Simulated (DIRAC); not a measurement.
# HPb+ at PW91/cc-pVDZ (ECP-SO, core potential, basis special Pb:cc-pVDZ-PP, screen 1e-10)

Wanted: the energy of HPb+. 

Program for the calculation: DIRAC 26.1 (patched).

### Step 1. The system as given

HPb+: 2 atoms, total charge +1, spin state singlet. The shape was relaxed beforehand at PBE0/ECP-SO.

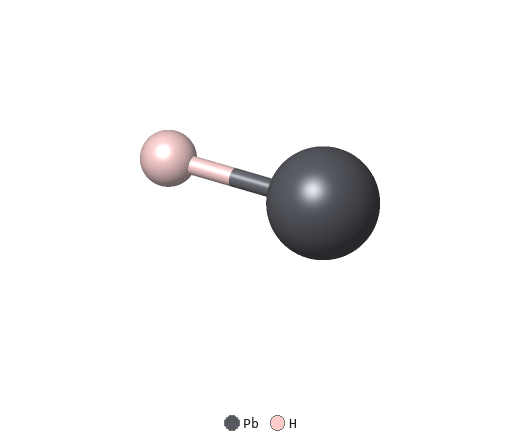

Viewed from a chosen angle; lead dark grey, hydrogen pink.

### Step 2. The energy at PW91/cc-pVDZ (ECP-SO, core potential, basis special Pb:cc-pVDZ-PP, screen 1e-10)

The input, mol.mol:

```
DIRAC
HPb
basis from the library
C   2  1           A
       82.    1
Pb        0.00000000      0.00000000      0.00000000
LARGE BASIS cc-pVDZ-PP
ECPLIB ECPDS60MDFSO
        1.    1
H         0.00000000      0.00000000      1.83012797
LARGE BASIS cc-pVDZ
FINISH
```

The input, dft.inp:

```
# Kramers-restricted calculation
**DIRAC
.WAVE FUNCTION
**HAMILTONIAN
.ECP
.DFT
GGAKEY PW91x=1.0 PW91c=1.0
**INTEGRALS
*TWOINT
.SCREEN
 1.0E-10
**WAVE FUNCTION
.SCF
*END OF
```

The run is started by

```bash
$ pam --inp=dft.inp --mol=mol.mol --noarch --mw=122 --aw=276
```

Log:

```text
*************************** Hamiltonian defined ***************************
   ***************************************************************************

[... 3 lines left out ...]
 - Dipole (and multipole) origin (a.u.) :   0.000000000000000   0.000000000000000   0.000000000000000
[... 48 lines left out ...]
 ***** SCF CONVERGENCE CRITERIA *****
 * Convergence on norm of error vector (gradient).
[... 1 line left out ...]
   Allowed convergence:1.000D-06
[... 8 lines left out ...]
   Weight of old matrix    : 0.250
[... 95 lines left out ...]
   DFT exchange-correlation energy:               =        -7.8402471055397154
[... 16 lines left out ...]
* Convergence on norm of error vector (gradient).
[... 1 line left out ...]
  Allowed convergence:1.000D-06
[... 3 lines left out ...]
* EVCVAL - convergence in error vector (gradient)
[... 19 lines left out ...]
   Electronic energy                        :    -199.68068021621596
[... 5 lines left out ...]
   Total energy                             :    -193.31943181019986
[... 19 lines left out ...]
* Block   3 in E1 :  Omega =  5/2
  * Closed shell, f = 1.0000
 -1.02994926707225  ( 2)
  * Virtual eigenvalues, f = 0.0000
  0.07692463547746  ( 2)

* Occupation in fermion symmetry E1
  * Inactive orbitals
      1/2  1/2  3/2  1/2  3/2  1/2  5/2  3/2  1/2  1/2  1/2
  * Virtual orbitals
      1/2  3/2  1/2  1/2  1/2  1/2  3/2  3/2  1/2  3/2  5/2  1/2  1/2  1/2  3/2  1/2  1/2

* Occupation of subblocks
                       E1 :   1/2  3/2  5/2
  closed shells (f=1.0000):    7    3    1
 virtual shells (f=0.0000):   11    5    1
tot.num. of pos.erg shells:   18    8    2

* HOMO - LUMO gap:

    E(LUMO) :    -0.38227493 au (symmetry E1 )
  - E(HOMO) :    -0.47099104 au (symmetry E1 )
  ------------------------------------------
    gap     :     0.08871611 au

* INFO: E(LUMO) - E(HOMO) small or negative.

 * Closing HDF5 checkpoint file
    - Checkpoint file contains all required data, can be used for restarts
    - Checkpoint file closed

*****************************************************
********** E N D   of   D I R A C  output  **********
*****************************************************

>>>> Total WALL time used in DIRAC: 1s
```

Wall time 1.1 s (1 thread of Arm Neoverse V1, shared host); peak memory 0.073 GiB.

### Step 3. Results

At PW91/cc-pVDZ (ECP-SO, core potential, basis special Pb:cc-pVDZ-PP, screen 1e-10):

| quantity | value |
| --- | --- |
| total energy | -193.31943 Eh |
| HOMO energy | -12.82 eV |
| LUMO energy | -10.40 eV |
| HOMO–LUMO gap | 2.41 eV |
